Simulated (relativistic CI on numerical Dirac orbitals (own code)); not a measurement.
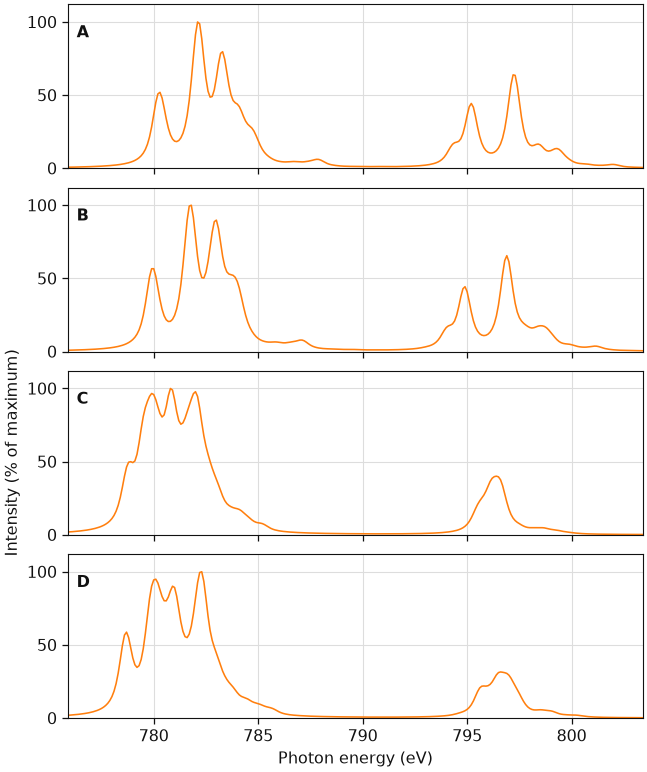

L₂,₃ X-ray absorption of Co²⁺, [Ar] 3d⁷, in 4 environments. Multiplet model: relativistic Dirac–Coulomb–Breit theory, one configuration a step, Slater integrals scaled by 0.9, 80 K, Voigt broadening (Lorentzian 0.6 eV, Gaussian 0.3 eV full widths), computed with a radial Dirac CI code.

(1) a field of Oh symmetry with 10Dq = 11,400 cm⁻¹
(2) a field of Oh symmetry with 10Dq = 7,350 cm⁻¹
(3) a field of Oh symmetry with 10Dq = 31,850 cm⁻¹
(4) a field of Oh symmetry with 10Dq = 27,750 cm⁻¹

Q: Which panel belongs to which field?

A: A is (3), ground-state S = 0.51, maxima at 780.3 eV (52), 782.1 eV (100), 783.3 eV (80), 795.2 eV (44), 797.2 eV (64), 798.4 eV (17) and 799.3 eV (14); B is (4), ground-state S = 0.51, maxima at 780.0 eV (57), 781.8 eV (100), 783.0 eV (90), 787.1 eV (8), 794.9 eV (44), 796.9 eV (66) and 798.5 eV (18); C is (2), ground-state S = 1.50, maxima at 778.9 eV (50), 779.9 eV (97), 780.8 eV (100), 782.0 eV (98) and 796.4 eV (40); D is (1), ground-state S = 1.50, maxima at 778.7 eV (59), 780.1 eV (95), 780.9 eV (90), 782.3 eV (100) and 796.6 eV (32) (heights in % of each maximum).

Note: free-ion energies, so absolute edge positions are off by a few eV from solids.
